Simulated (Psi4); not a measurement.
# CH6Sn (SMILES [CH3][SnH3]): a chain of runs, part 3 of 3

Psi4 1.11.

### 6 The doublet anion: a geometry optimisation at UMP2/def2-SVPD (density fitting, core potential, density fitting for correlation) (run 5)

Contents of job.dat:

```
memory 1.6 GB

molecule system {
  -1 2
  C      1.109384     0.372548    -0.112025
  Sn    -0.921523    -0.329834     0.082303
  H      1.322451     0.636462    -1.157205
  H      1.814267    -0.408906     0.204080
  H      1.266138     1.261774     0.514193
  H     -2.009325     0.887079    -0.415678
  H     -1.155119    -1.713670    -0.888573
  H     -1.246079    -0.732156     1.708640
  symmetry c1
}

set basis def2-SVPD
set reference uhf
set geom_maxiter 50
set num_frozen_docc 5

result, w = opt("mp2", return_wfn=True)
```

Command:

```bash
psi4 job.dat job.out -n 1
```

job.out:

```text
Psi4 1.11 release

gradient() will perform analytic gradient computation.
    For method 'MP2', SCF Algorithm Type (re)set to DISK_DF.

   => Loading Basis Set <=

    Name: DEF2-SVPD
    Role: ORBITAL
    Keyword: BASIS

    !!!  WARNING: ECP capability is in beta. Please check occupations closely.  !!!

         ---------------------------------------------------------
                                   SCF
                              UHF Reference
                        1 Threads,   1525 MiB Core
         ---------------------------------------------------------

  ==> Geometry <==

    Molecular point group: c1
    Full point group: C1

    Geometry (in Angstrom), charge = -1, multiplicity = 2:

       Center              X                  Y                   Z               Mass
    ------------   -----------------  -----------------  -----------------  -----------------
         C            1.813902688681     0.627331784446    -0.173563599466    12.000000000000
         SN          -0.217004311319    -0.075050215554     0.020764400534   119.902201630000
         H            2.026969688681     0.891245784446    -1.218743599466     1.007825032230
[... 4 lines of this table left out ...]
         H           -0.541560311319    -0.477372215554     1.647101400534     1.007825032230

  Running in c1 symmetry.

  Rotational constants: A =      1.53387  B =      0.22616  C =      0.22616 [cm^-1]
  Rotational constants: A =  45984.15337  B =   6780.12602  C =   6780.12245 [MHz]
  Nuclear repulsion =   80.032159231561565

  Charge       = -1
  Multiplicity = 2
  Electrons    = 35
  Nalpha       = 18
  Nbeta        = 17

  ==> Algorithm <==

  SCF Algorithm Type is DISK_DF.
  DIIS enabled.
  MOM disabled.
  Fractional occupation disabled.
  Guess Type is SAD.
  Energy threshold   = 1.00e-10
  Density threshold  = 1.00e-10
  Integral threshold = 1.00e-12

  ==> Primary Basis <==

  Basis Set: DEF2-SVPD
    Blend: DEF2-SVPD
    Number of shells: 44
    Number of basis functions: 100
    Number of Cartesian functions: 105
    Spherical Harmonics?: true
    Max angular momentum: 2

  Core potential: DEF2-SVPD
    Number of shells: 4
    Number of ECP primitives: 18
    Number of ECP core electrons: 28
    Max angular momentum: 3

   => Loading Basis Set <=

    Name: (DEF2-SVPD AUX)
    Role: JKFIT
    Keyword: DF_BASIS_SCF

  ==> Integral Setup <==

  ==> DiskDFJK: Density-Fitted J/K Matrices <==

    J tasked:                  Yes
    K tasked:                  Yes
    wK tasked:                  No
    Integrals threads:           1
    Memory [MiB]:             1144
    Algorithm:                Core
    Integral Cache:           SAVE
    Schwarz Cutoff:          1E-12
    Fitting Condition:       1E-10

   => Auxiliary Basis Set <=

  Basis Set: (DEF2-SVPD AUX)
    Blend: DEF2-UNIVERSAL-JKFIT
    Number of shells: 107
    Number of basis functions: 401
    Number of Cartesian functions: 518
    Spherical Harmonics?: true
    Max angular momentum: 5

  Minimum eigenvalue in the overlap matrix is 5.6812711760E-04.
  Reciprocal condition number of the overlap matrix is 7.1923780524E-05.
    Using symmetric orthogonalization.

  ==> Pre-Iterations <==

  SCF Guess: Superposition of Atomic Densities via on-the-fly atomic UHF (no occupation information).

   -------------------------
    Irrep   Nso     Nmo
   -------------------------
     A        100     100
   -------------------------
    Total     100     100
   -------------------------

  ==> Iterations <==

                           Total Energy        Delta E     RMS |[F,P]|

[... 4 lines left out ...]
   @DF-UHF iter   4:  -254.56035361781852   -5.72270e-03   2.63817e-04 DIIS/ADIIS
[... 6 lines left out ...]
   @DF-UHF iter  11:  -254.57620136037602   -7.94254e-05   6.26463e-05 DIIS
[... 6 lines left out ...]
   @DF-UHF iter  18:  -254.57745554567174   -1.77110e-05   3.97460e-06 DIIS
[... 6 lines left out ...]
   @DF-UHF iter  25:  -254.57745731416202   -2.48974e-11   5.56840e-09 DIIS
[... 9 lines left out ...]
   @Spin Contamination Metric:   1.594422312E-03
[... 54 lines left out ...]
    Nuclear Repulsion Energy =             80.0321592315615646
[... 70 lines left out ...]
  DIE_IF_NOT_CONVERGED          => (empty)
[... 85 lines left out ...]
  R_CONVERGENCE                 => (empty)
[... 54 lines left out ...]
	DF-MP2 Total Energy (a.u.)         :  -254.88302006984910
[... 203 lines left out ...]
   @DF-UHF iter   0:  -254.56222790181289   -2.54562e+02   7.04993e-04
[... 6 lines left out ...]
   @DF-UHF iter   7:  -254.57720596924207   -1.98926e-07   6.88973e-07 DIIS
[... 6 lines left out ...]
   @DF-UHF iter  14:  -254.57720619805292   -3.83693e-12   2.11891e-09 DIIS
[... 9 lines left out ...]
   @S^2 Expected:                7.500000000E-01
[... 16 lines left out ...]
    One-Electron Energy =                -594.5032829163901624
[... 79 lines left out ...]
  E_CONVERGENCE                 => 1e-08           !
[... 91 lines left out ...]
	Warning: cc_lambda option is changed to TRUE
[... 126 lines left out ...]
	                                 ==> Convergence Check <==
[... 84 lines left out ...]
   @DF-UHF iter   2:  -254.57745766096383   -2.61699e-06   3.71931e-06 DIIS
[... 6 lines left out ...]
   @DF-UHF iter   9:  -254.57745915934970   -1.72336e-08   8.89599e-08 DIIS
[... 6 lines left out ...]
   @DF-UHF iter  16:  -254.57745916099424   -2.84217e-14   1.73356e-10 DIIS
[... 9 lines left out ...]
   @S   Observed:                5.000000000E-01
[... 39 lines left out ...]
 Dipole X            :        -18.5758924           19.5404050            0.9645126
[... 74 lines left out ...]
  MBIS_D_CONVERGENCE            => (empty)
[... 105 lines left out ...]
	DF-SCS-MP2 Total Energy (a.u.)     :  -254.88707152824634
[... 100 lines left out ...]
	  Convergence Criteria     1.00e-06 *    3.00e-04 *             o    1.20e-03 *             o
[... 78 lines left out ...]
   @DF-UHF iter   5:  -254.57714910693713   -3.07096e-07   1.32621e-06 DIIS
[... 6 lines left out ...]
   @DF-UHF iter  12:  -254.57714977994834   -3.24604e-10   1.78447e-08 DIIS
[... 6 lines left out ...]
  Energy and wave function converged.
[... 16 lines left out ...]
  @DF-UHF Final Energy:  -254.57714977999396
[... 32 lines left out ...]
 Dipole Z            :          1.7466801           -1.8343419           -0.0876618
[... 126 lines left out ...]
  RMS_MOGRAD_CONVERGENCE        => (empty)
[... 53 lines left out ...]
	DF-SCS(N)-MP2 Total Energy (a.u.)  :  -254.69372599221103
[... 172 lines left out ...]
   @DF-UHF iter   0:  -254.57689146554620   -2.54577e+02   1.26198e-04
[... 6 lines left out ...]
   @DF-UHF iter   7:  -254.57719065994280   -9.88765e-08   3.54875e-07 DIIS
[... 6 lines left out ...]
   @DF-UHF iter  14:  -254.57719072021462   -6.82121e-13   8.23795e-10 DIIS
[... 9 lines left out ...]
   @S^2 Observed:                7.518518559E-01
[... 16 lines left out ...]
    Two-Electron Energy =                 260.0929721691142049
[... 95 lines left out ...]
  LS_THC_WEIGHTS_TOLERANCE      => (empty)
[... 75 lines left out ...]
	For this residual convergence, default PCG convergence is:     1.00e-07
[... 127 lines left out ...]
	Measures of convergence in internal coordinates in au.
[... 83 lines left out ...]
   @DF-UHF iter   3:  -254.57718828451544   -2.55984e-08   2.35238e-07 DIIS
[... 6 lines left out ...]
   @DF-UHF iter  10:  -254.57718829268160   -2.52101e-11   4.48582e-09 DIIS
[... 9 lines left out ...]
   @Spin Contamination Metric:   1.857907753E-03
[... 54 lines left out ...]
    Nuclear Repulsion Energy =             79.7555617051358610
[... 70 lines left out ...]
  DIE_IF_NOT_CONVERGED          => (empty)
[... 85 lines left out ...]
  R_CONVERGENCE                 => (empty)
[... 15 lines left out ...]
	Warning: cc_lambda option is changed to TRUE
	For this residual convergence, default PCG convergence is:     1.00e-07
	For this energy convergence, default residual convergence is:     3.16e-07

 ==============================================================================
 ==============================================================================
 ==============================================================================

                       DF-MP2

 ==============================================================================
 ==============================================================================
 ==============================================================================

	MO spaces...

	 FC   AOCC   BOCC  AVIR   BVIR   FV
	------------------------------------------
	  5    13    12    82     83     0
	Reading DF integrals from disk ...
	Number of basis functions in the DF-HF basis: 401
	Number of basis functions in the DF-CC basis: 332

	Minimum required memory for amplitudes:     26.01 MB

	Computing DF-MP2 energy using SCF MOs (Canonical DF-MP2)...
	=======================================================================
	Nuclear Repulsion Energy (a.u.)    :    79.75556170513586
	DF-HF Energy (a.u.)                :  -254.57718829268413
	REF Energy (a.u.)                  :  -254.57718829268413
	Alpha-Alpha Contribution (a.u.)    :    -0.03662175528940
	Alpha-Beta Contribution (a.u.)     :    -0.23970546783351
	Beta-Beta Contribution (a.u.)      :    -0.02960607857801
	Scaled_SS Correlation Energy (a.u.):    -0.02207594462247
	Scaled_OS Correlation Energy (a.u.):    -0.28764656140022
	DF-SCS-MP2 Total Energy (a.u.)     :  -254.88691079870679
	DF-SOS-MP2 Total Energy (a.u.)     :  -254.88880540086768
	DF-SCS(N)-MP2 Total Energy (a.u.)  :  -254.69374928029077
	DF-MP2 Correlation Energy (a.u.)   :    -0.30593330170092
	DF-MP2 Total Energy (a.u.)         :  -254.88312159438505
	=======================================================================

	Computing unrelaxed response density matrices...

	Forming independent-pairs...
	Number of alpha independent-pairs:1476
	Number of beta independent-pairs :1411
	Computing the generalized Fock matrix (GFM)...
	Computing the orbital gradient...
	Forming effective orbital gradient...
	Solving orbital Z-vector equations...

	            PCG Solver
	   ------------------------------
	Iter     RMS Z Vector        RMS Residual
	----    ---------------    ---------------
	  1         9.32e-04         4.63e-04
	  2         7.01e-04         2.82e-04
	  3         1.62e-03         3.00e-04
[... 9 lines of this table left out ...]
	 13         2.85e-08         8.72e-09

	Computing the relaxed PDMs and GFM...

	total time  =          1 seconds =       0.02 minutes

	Forming Gamma^tilde...
	Backtransforming OPDM, TPDM, and GFM to the AO basis...

	total time  =          1 seconds =       0.02 minutes
    Molecular point group: c1
    Full point group: C1

    Geometry (in Bohr), charge = -1, multiplicity = 2:

       Center              X                  Y                   Z
    ------------   -----------------  -----------------  -----------------
         C            3.434156937793     1.188388317660    -0.327024018862
         SN          -0.411085317528    -0.142295068868     0.039067100583
         H            3.817007018780     1.704726434414    -2.305382842979
[... 4 lines of this table left out ...]
         H           -0.996711536319    -0.883918106492     3.155255015554

  -Total gradient:
     Atom            X                  Y                   Z
    ------   -----------------  -----------------  -----------------
       1        0.000080465293     0.000035526454     0.000010384598
       2        0.000079480499    -0.000030602977    -0.000196451766
       3       -0.000026233362     0.000005858104     0.000006035334
[... 4 lines of this table left out ...]
       8       -0.000040938879     0.000022636886     0.000084471862

    			-----------------------------------------

    			 OPTKING 3.0: for geometry optimizations

    			        with contributions from

    			-----------------------------------------

	                            ===> Fragment 1 <==

	 Z (Atomic Numbers)          Masses                          Geom
	       6.000000            12.000000          3.43415694  1.18838832 -0.32702402
	      50.000000            119.902202        -0.41108532 -0.14229507  0.03906710
	       1.000000             1.007825          3.81700702  1.70472643 -2.30538284
[... 4 lines of this table left out ...]
	       1.000000             1.007825         -0.99671154 -0.88391811  3.15525502

	 - Coordinate -           - BOHR/RAD -       - ANG/DEG -
	 R(1,2)           =         4.085417           2.161909
	 R(1,3)           =         2.080164           1.100775
	 R(1,4)           =         2.080224           1.100807
[... 24 lines of this table left out ...]
	 D(5,1,2,8)       =        -1.027049         -58.845590

	        --- Internal Coordinate Step in ANG or DEG, aJ/ANG or AJ/DEG ---
	-------------------------------------------------------------------------------
	           Coordinate      Previous         Force          Change          New
	           ----------      --------        ------          ------        ------
	               R(1,2)       2.16191       -0.00009       -0.00003       2.16188
	               R(1,3)       1.10078        0.00008       -0.00000       1.10077
	               R(1,4)       1.10081        0.00009       -0.00001       1.10080
[... 24 lines of this table left out ...]
	           D(5,1,2,8)     -58.84559       -0.00000       -0.44058     -59.28617
	-------------------------------------------------------------------------------

	                                 ==> Convergence Check <==

	Measures of convergence in internal coordinates in au.

	Criteria marked as inactive (o), active & met (*), and active & unmet ( ).

	----------------------------------------------------------------------------------------------
	   Step    Total Energy     Delta E     Max Force     RMS Force      Max Disp      RMS Disp
	----------------------------------------------------------------------------------------------
	  Convergence Criteria     1.00e-06 *    3.00e-04 *             o    1.20e-03 *             o
	----------------------------------------------------------------------------------------------
	     6    -254.88312159   -7.58e-07 *    1.07e-04 *    4.17e-05 o    7.69e-03      4.12e-03 o  ~
	----------------------------------------------------------------------------------------------

Next Geometry in Ang
	Fragment 1 (Ang)

	    C   1.8165287557   0.6285793857  -0.1730312731
	   Sn  -0.2182967811  -0.0753364355   0.0211927587
	    H   2.0212811794   0.8970869312  -1.2207340407
[... 4 lines of this table left out ...]
	    H  -0.5260432799  -0.4713220344   1.6698645988

    Final optimized geometry and variables:
    Molecular point group: c1
    Full point group: C1

    Geometry (in Angstrom), charge = -1, multiplicity = 2:

    C            1.817277589344     0.628868015132    -0.173053658123
    SN          -0.217536981677    -0.075299307635     0.020673419315
    H            2.019873127306     0.902102379519    -1.219956062374
[... 4 lines of this table left out ...]
    H           -0.527437030632    -0.467749318054     1.669689048083

    Psi4 run time: 0:00:29.07

[set-up sections that repeat, and orbital energies of the middle runs, are left out above]
```

Standard output:

```text
Optimizer: Optimization complete!
```

Wall time 30 s (1 thread of Intel Xeon 6975P-C (Granite Rapids), shared host); peak memory 0.68 GiB.

Steps, from the record of the run:

```tsv
step	energy from the first frame kept (eV)	largest force (eV/Å)
0	0.0000	0.1720
1	-0.0021	0.0939
2	-0.0063	0.0681
3	-0.0023	0.0985
4	-0.0027	0.0150
5	-0.0028	0.0110
```

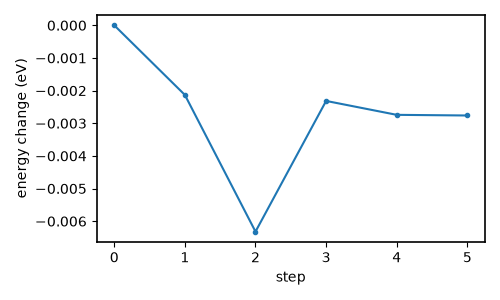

Energy along the run.

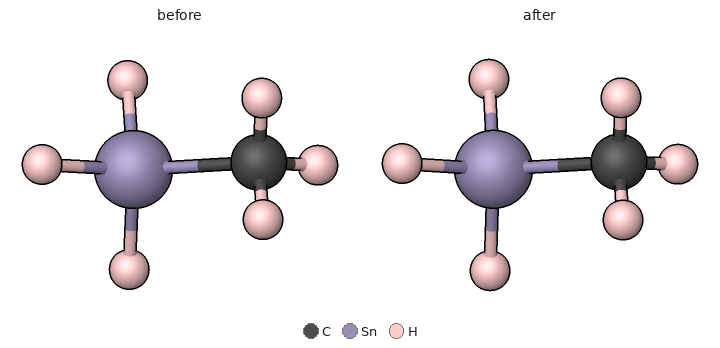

Before and after, at one scale.

After the run. Bond lengths: C1–Sn2 2.162 Å, C1–H3 1.101 Å, C1–H4 1.101 Å, C1–H5 1.101 Å, Sn2–H6 1.722 Å, Sn2–H7 1.722 Å, Sn2–H8 1.723 Å. Some angles: C1–Sn2–H6 109.3°, C1–Sn2–H7 109.4°, C1–Sn2–H8 109.2°, Sn2–C1–H3 109.8°, Sn2–C1–H4 109.8°, Sn2–C1–H5 109.8°, H6–Sn2–H7 109.6°, H6–Sn2–H8 109.6°, H7–Sn2–H8 109.7°, H3–C1–H4 109.1°.

### 7 What came out

What follows sums up all 3 parts.

```
                                                                         quantity                      value
                                    run 1, MP2/def2-SVPD: total energy at the end              -254.93787 Eh
                run 1, MP2/def2-SVPD: correlation energy (5 core orbitals frozen)                 -292.1 mEh
                                              doublet cation, run 2: total energy              -254.52156 Eh
doublet cation, run 2: HOMO energy (Hartree–Fock orbitals) (highest over α and β)                  -16.48 eV
 doublet cation, run 2: LUMO energy (Hartree–Fock orbitals) (lowest over α and β)                   -9.55 eV
               doublet cation, run 2: correlation energy (5 core orbitals frozen)                 -267.9 mEh
                         doublet cation, run 2: ⟨S²⟩ of the reference determinant                      0.843
                                               doublet anion, run 4: total energy              -254.88302 Eh
 doublet anion, run 4: HOMO energy (Hartree–Fock orbitals) (highest over α and β)                    1.81 eV
  doublet anion, run 4: LUMO energy (Hartree–Fock orbitals) (lowest over α and β)                    5.53 eV
                doublet anion, run 4: correlation energy (5 core orbitals frozen)                 -305.6 mEh
                          doublet anion, run 4: ⟨S²⟩ of the reference determinant                      0.752
                                    doublet anion, run 5: total energy at the end              -254.88312 Eh
 doublet anion, run 5: HOMO energy (Hartree–Fock orbitals) (highest over α and β)                    1.81 eV
  doublet anion, run 5: LUMO energy (Hartree–Fock orbitals) (lowest over α and β)                    5.56 eV
                doublet anion, run 5: correlation energy (5 core orbitals frozen)                 -305.9 mEh
                          doublet anion, run 5: ⟨S²⟩ of the reference determinant                      0.752
                                                            doublet cation, run 3  no result (not converged)
           adiabatic electron affinity (to the doublet anion, no zero-point term)                  -1.490 eV
```

The adiabatic electron affinity (to the doublet anion, no zero-point term) is −1.49 eV (−144 kJ/mol). A negative value puts this state of the anion above the relaxed parent: the electron is not bound at this level, and such a value depends on the basis. The optimisation (run 1, MP2/def2-SVPD) took 3 steps and changed the energy by -0.007 eV. The HOMO (doublet anion, run 4) lies at positive energy, 1.81 eV: the electron is unbound at this level or held by a compact basis; values depend on the basis. The optimisation (doublet anion, run 5) took 6 steps and changed the energy by -0.003 eV. The HOMO (doublet anion, run 5) lies at positive energy, 1.81 eV: the electron is unbound at this level or held by a compact basis; values depend on the basis. 1 of the 5 runs did not end normally.
